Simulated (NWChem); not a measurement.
SiCl3 (charge +1): single-point calculation

SiCl3, charge +1, SMILES Cl[Si+](Cl)Cl, computed with MP2/6-31G*, RHF (NWChem 7.3.0).

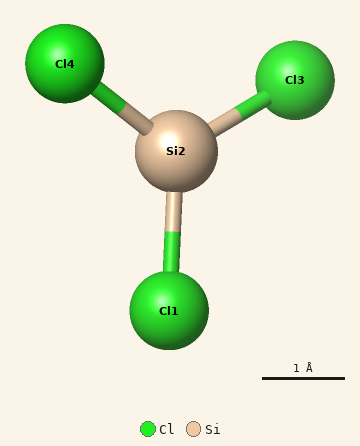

Fig. 1: The structure (ball-and-stick view, seen at a tilt; atoms are numbered from 1 in the order of the input).

### Input
```
start cl3si
title "Cl3Si"
memory total 2200 mb
charge 1
geometry noautosym nocenter noautoz
Cl    -1.556000    -0.622300     0.990900
Si     0.000000    -0.000100    -0.000100
Cl     1.772000    -0.669600     0.449500
Cl    -0.216000     1.292000    -1.440300
end
basis "ao basis" spherical bse
Cl library 6-31G*
Si library 6-31G*
end
scf
singlet
rhf
thresh 1e-08
maxiter 80
noprint "final vectors analysis"
end
mp2
freeze core 20
tight
end
task mp2 energy
```

Launch command:
```bash
nwchem cl3si.nw > cl3si.out
```

### Log
```
Northwest Computational Chemistry Package (NWChem) 7.3.0
             --------------------------------------------------------

           Job information
           ---------------

    nwchem branch   = 7.3.0
    use scalapack   = T
    input           = cl3si.nw
    prefix          = cl3si.
    data base       = ./cl3si.db
    status          = startup
    nproc           =        1

           Memory information
           ------------------

    heap     =     72089596 doubles =      550.0 Mbytes
    stack    =     72089601 doubles =      550.0 Mbytes
    global   =    144179200 doubles =     1100.0 Mbytes (distinct from heap & stack)
    total    =    288358397 doubles =     2200.0 Mbytes
    verify   = yes
    hardfail = no

           Directory information
           ---------------------

  0 permanent = .
  0 scratch   = .

                                NWChem Input Module
                                -------------------

                                       Cl3Si
                                       -----

 Scaling coordinates for geometry "geometry" by  1.889725989
 (inverse scale =  0.529177249)

                             Geometry "geometry" -> ""
                             -------------------------

 Output coordinates in angstroms (scale by  1.889725989 to convert to a.u.)

  No.       Tag          Charge          X              Y              Z
 ---- ---------------- ---------- -------------- -------------- --------------
    1 Cl                  17.0000    -1.55600000    -0.62230000     0.99090000
    2 Si                  14.0000     0.00000000    -0.00010000    -0.00010000
    3 Cl                  17.0000     1.77200000    -0.66960000     0.44950000
    4 Cl                  17.0000    -0.21600000     1.29200000    -1.44030000

      Atomic Mass
      -----------

      Cl                34.968850
      Si                27.976930

 Effective nuclear repulsion energy (a.u.)     330.1271748394

            Nuclear Dipole moment (a.u.)
            ----------------------------
        X                 Y               Z
 ---------------- ---------------- ----------------
     0.0000000000     0.0005669178     0.0005669178

            XYZ format geometry
            -------------------
     4
 geometry
 Cl                   -1.55600000    -0.62230000     0.99090000
 Si                    0.00000000    -0.00010000    -0.00010000
 Cl                    1.77200000    -0.66960000     0.44950000
 Cl                   -0.21600000     1.29200000    -1.44030000

 ==============================================================================
                                internuclear distances
 ------------------------------------------------------------------------------
       center one      |      center two      | atomic units |  angstroms
 ------------------------------------------------------------------------------
    2 Si               |   1 Cl               |     3.67907  |     1.94688
    3 Cl               |   2 Si               |     3.67908  |     1.94688
    4 Cl               |   2 Si               |     3.67908  |     1.94688
 ------------------------------------------------------------------------------
                         number of included internuclear distances:          3
 ==============================================================================

 ==============================================================================
                                 internuclear angles
 ------------------------------------------------------------------------------
        center 1       |       center 2       |       center 3       |  degrees
 ------------------------------------------------------------------------------
    1 Cl               |   2 Si               |   3 Cl               |   120.00
    1 Cl               |   2 Si               |   4 Cl               |   120.00
    3 Cl               |   2 Si               |   4 Cl               |   120.00
 ------------------------------------------------------------------------------
                            number of included internuclear angles:          3
 ==============================================================================

                      Basis "ao basis" -> "" (spherical)
                      -----
  [basis functions not shown]

 Summary of "ao basis" -> "" (spherical)
 ------------------------------------------------------------------------------
       Tag                 Description            Shells   Functions and Types
 ---------------- ------------------------------  ------  ---------------------
 Cl                          6-31G*                  8       18   4s3p1d
 Si                          6-31G*                  8       18   4s3p1d

                                 NWChem SCF Module
                                 -----------------

                                       Cl3Si

  ao basis        = "ao basis"
  functions       =    72
  atoms           =     4
  closed shells   =    32
  open shells     =     0
  charge          =   1.00
  wavefunction    = RHF
  input vectors   = atomic
  output vectors  = ./cl3si.movecs
  use symmetry    = F
  symmetry adapt  = F

 Summary of "ao basis" -> "ao basis" (spherical)
 ------------------------------------------------------------------------------
       Tag                 Description            Shells   Functions and Types
 ---------------- ------------------------------  ------  ---------------------
 Cl                          6-31G*                  8       18   4s3p1d
 Si                          6-31G*                  8       18   4s3p1d

 Forming initial guess at       0.0s

      Superposition of Atomic Density Guess
      -------------------------------------

 Sum of atomic energies:       -1667.16905507

 Renormalizing density from      65.00 to     64

      Non-variational initial energy
      ------------------------------

 Total energy =   -1652.237587
 1-e energy   =   -2918.467016
 2-e energy   =     936.102254
 HOMO         =      -0.726656
 LUMO         =      -0.321881

 Starting SCF solution at       0.3s

 ----------------------------------------------
         Quadratically convergent ROHF

 Convergence threshold     :          1.000E-08
 Maximum no. of iterations :           80
 Final Fock-matrix accuracy:          1.000E-10
 ----------------------------------------------

              iter       energy          gnorm     gmax       time
             ----- ------------------- --------- --------- --------
                 1    -1667.0823967744  1.19D+00  2.79D-01      0.7
                 2    -1667.1707566971  2.32D-01  7.59D-02      1.6
                 3    -1667.1753534314  1.88D-02  5.78D-03      2.7
                 4    -1667.1753953763  3.40D-04  1.60D-04      4.2
                 5    -1667.1753953956  4.51D-08  1.62D-08      6.9
                 6    -1667.1753953956  7.21D-10  2.18D-10      8.4

       Final RHF  results
       ------------------

         Total SCF energy =  -1667.175395395563
      One-electron energy =  -2948.712490109797
      Two-electron energy =    951.409919874800
 Nuclear repulsion energy =    330.127174839434

        Time for solution =      8.1s

             Final eigenvalues
             -----------------

              1
    1 -105.0789
    2 -105.0789
    3 -105.0788
    4  -69.1739
    5  -10.8202
    6  -10.8202
    7  -10.8202
    8   -8.2883
    9   -8.2883
   10   -8.2883
   11   -8.2851
   12   -8.2851
   13   -8.2851
   14   -8.2847
   15   -8.2847
   16   -8.2847
   17   -6.5248
   18   -4.6319
   19   -4.6298
   20   -4.6298
   21   -1.4070
   22   -1.3592
   23   -1.3592
   24   -0.9386
   25   -0.8248
   26   -0.8248
   27   -0.7712
   28   -0.7341
   29   -0.7341
   30   -0.7179
   31   -0.7179
   32   -0.6956
   33   -0.1918
   34   -0.1556
   35   -0.0160
   36   -0.0160
   37    0.0360
   38    0.1351
   39    0.1426
   40    0.1426
   41    0.3139
   42    0.3139

 center of mass
 --------------
 x =   0.00000000 y =   0.00000994 z =   0.00000994

 moments of inertia (a.u.)
 ------------------
         719.695750608625          62.101390353191          54.223861846762
          62.101390353191        1107.172347997398         346.966734094742
          54.223861846762         346.966734094742        1013.076811707359

  Mulliken analysis of the total density
  --------------------------------------

    Atom       Charge   Shell Charges
 -----------   ------   -------------------------------------------------------
    1 Cl  17    16.99   2.00  2.00  5.98  1.39  3.58  0.57  1.45  0.03
    2 Si  14    13.03   2.00  2.00  5.97  0.97  1.61  0.00  0.12  0.36
    3 Cl  17    16.99   2.00  2.00  5.98  1.39  3.58  0.57  1.45  0.03
    4 Cl  17    16.99   2.00  2.00  5.98  1.39  3.58  0.57  1.45  0.03

       Multipole analysis of the density wrt the origin
       ------------------------------------------------

     L   x y z        total         open         nuclear
     -   - - -        -----         ----         -------
     0   0 0 0      1.000000      0.000000     65.000000

     1   1 0 0      0.000016      0.000000      0.000000
     1   0 1 0     -0.000225      0.000000      0.000567
     1   0 0 1     -0.000238      0.000000      0.000567

     2   2 0 0    -31.256291      0.000000    340.437389
     2   1 1 0     -0.141984      0.000000    -30.190402
     2   1 0 1     -0.123804      0.000000    -26.360765
     2   0 2 0    -32.141630      0.000000    152.066820
     2   0 1 1     -0.792837      0.000000   -168.676822
     2   0 0 2    -31.926648      0.000000    197.811079

                   NWChem MP2 Semi-direct Energy/Gradient Module
                   ---------------------------------------------

                                       Cl3Si

  Basis functions       =     72
  Molecular orbitals    =     72
  Frozen core           =     20
  Frozen virtuals       =      0
  Active alpha occupied =     12
  Active beta occupied  =     12
  Active alpha virtual  =     40
  Active beta virtual   =     40
  Use MO symmetry       = F
  Use skeleton AO sym   = F

  AO/Fock/Back tols     =   1.0D-11  1.0D-11  1.0D-11

 GA uses MA = F    GA memory limited = T

 Available:
  local mem=  1.26D+08
 global mem=  1.44D+08
 local disk=  0.00D+00
   1 passes of  12:        3145728                      22815                   4101998.
   1 passes of  12: M    126153128           G      144168832           F     123007400.

 Semi-direct pass number   1 of   1  for RHF alpha+beta  at        8.4s
 Done moints_semi at        9.6s
 Done maket at        9.6s
 Done multipass loop at        9.6s

          -------------------------------------------
          SCF energy               -1667.175395395563
          Correlation energy          -0.451995628265
          Singlet pairs               -0.268767071708
          Triplet pairs               -0.183228556557
          Total MP2 energy         -1667.627391023828
          -------------------------------------------

          ---------------------------------------------------
                    Spin Component Scaled (SCS) MP2
          Same spin pairs                     -0.122152371038
          Same spin scaling factor             0.333333333333
          Opposite spin pairs                 -0.329843257227
          Opposite spin scaling fact.          1.200000000000
          SCS-MP2 correlation energy          -0.436529365685
          Total SCS-MP2 energy             -1667.611924761248
          ---------------------------------------------------

 -----------------------
 Task  times  cpu:        9.6s     wall:        9.6s
 Total times  cpu:        9.6s     wall:        9.6s
```

### Results in brief

| quantity | value |
| --- | --- |
| outcome | converged |
| total energy | −1667.627391 hartree |
| SCF energy | −1667.175395 hartree |
| correlation energy | −0.451996 hartree |
| basis functions | 72 |
| hardware | 1 thread of AMD EPYC (Zen 5), 16 GiB of memory available, shared host |
| wall time | 10 s |
| peak memory | 0.15 GiB |
